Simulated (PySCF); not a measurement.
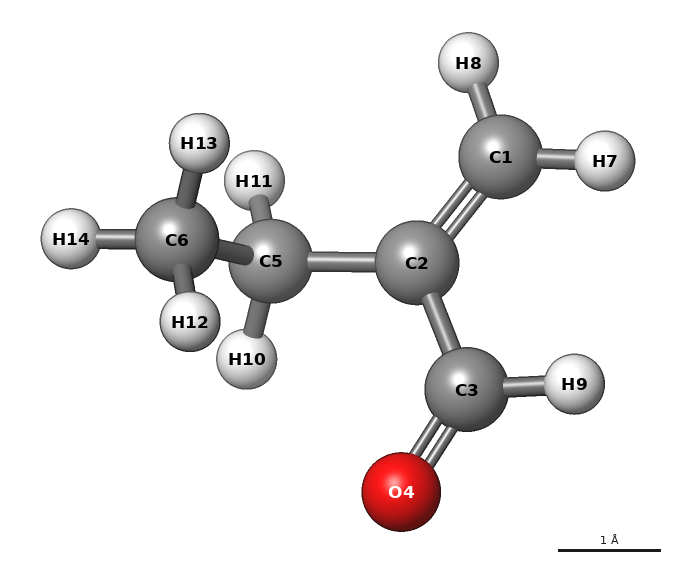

The view is orthographic, and the bar gives the scale. Geometry: an end point of a reaction path computed with GFN2-xTB.

Reconstruct the coordinates (Å) as seen: x to the right, y up, z towards the viewer, origin at the mean of the atomic positions.

```xyz
14
C5H8O
C    1.52   1.02  -0.36
C    0.70  -0.02  -0.24
C    1.19  -1.26   0.38
O    0.54  -2.27   0.52
C   -0.74   0.00  -0.67
C   -1.66   0.21   0.53
H    2.54   0.98  -0.02
H    1.20   1.95  -0.81
H    2.24  -1.21   0.71
H   -0.97  -0.96  -1.13
H   -0.90   0.79  -1.40
H   -1.53  -0.60   1.25
H   -1.44   1.15   1.02
H   -2.70   0.22   0.21
```

The PBE0/pcSseg-1 NMR shielding run behind this (14 atoms in its input) took 35 s (wall time) on one thread (processor not recorded).
